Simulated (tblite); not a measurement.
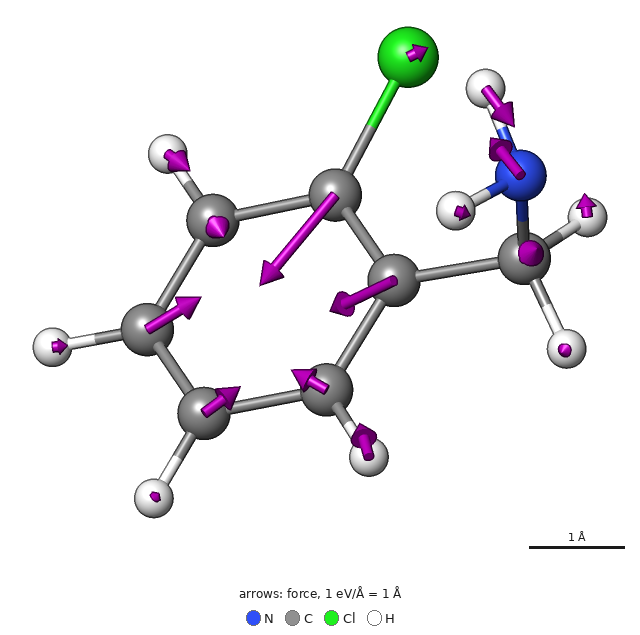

Starting geometry of C₇H₈ClN with the computed forces as purple arrows. Style: ball-and-stick. Shown at a tilt.

These are results of GFN2-xTB geometry optimisation, gas phase (tblite), not measurements. 

> What follows when this structure is relaxed?

It isn't relaxed: the largest force vector, on a C atom, is 1.28 eV/Å. The final displacements have little in common with the starting forces (cosine between the two patterns 0.22). The atom that moves furthest after the best rigid fit is an H atom (0.14 Å). Largest moves by element: H 0.14 Å, N 0.10 Å, Cl 0.10 Å, C 0.07 Å. Near-neighbour distances that change, for instance: C–C 1.406 → 1.385 Å, C–Cl 1.719 → 1.737 Å, C–N 1.473 → 1.456 Å, H–N 1.031 → 1.015 Å. Among the angles between lasting bonds that change: H–N–H 105.3° → 107.8°, C–N–H 107.9° → 110.0°. After 69 geometry steps the energy has fallen by 8.46 kJ/mol.
